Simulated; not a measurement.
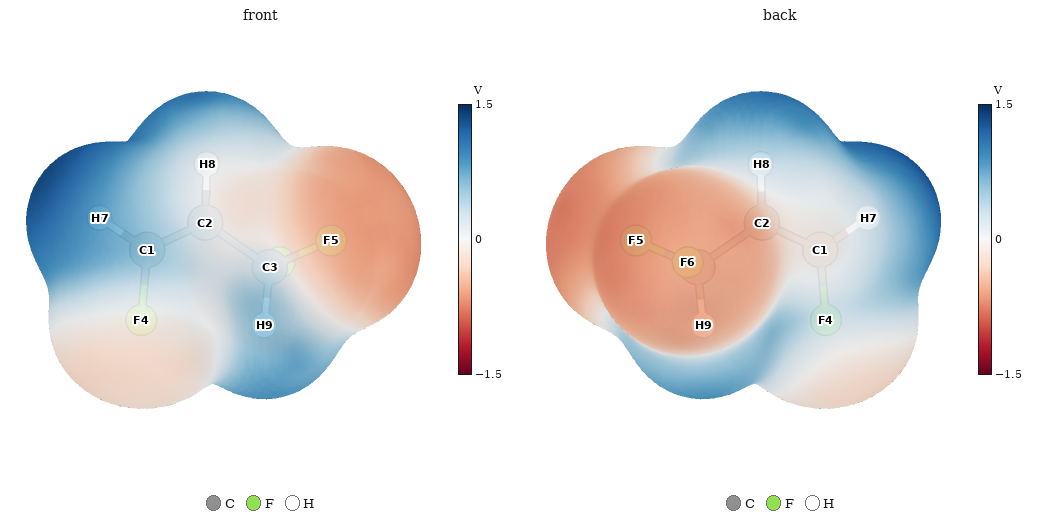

Figure. C3H3F3. The molecular electrostatic potential painted on the density surface at 0.001 e/bohr³, seen from the front and from behind; red is negative and blue positive.

Geometry: PBE0-D3(BJ)/def2-SVP.

Level of theory: isolated molecule in a Gaussian basis; Kohn-Sham density functional theory, functional PBE0.

```
atom    x (Å)    y (Å)    z (Å)
   C  -1.6598   1.0798   0.2973
   C  -1.7685  -0.2417   0.2119
   C  -1.1024  -1.1894   1.1461
   F  -0.9384   1.6809   1.2353
   F  -0.2864  -2.0221   0.4571
   F  -2.0294  -1.9624   1.7602
   H  -2.1434   1.7879  -0.3818
   H  -2.3787  -0.6721  -0.5852
   H  -0.5070  -0.6769   1.9190
```

Describe the electrostatic potential map.

The most negative region (about −0.8 V) lies over F5 and F6, the most positive (about +1.3 V) over H7.

How polar is the molecule by this calculation?

Its dipole moment is 2.22 D.

The run behind this (9 atoms in its input) took 6.6 s (wall time) on 2 threads of Arm Neoverse V2. Launch command: `dft run input.yaml --threads 2 --pin off --max-ram 4350MiB --events-out events.jsonl --progress --plain --runs-dir runs`. The host was shared, and the program was a development build.
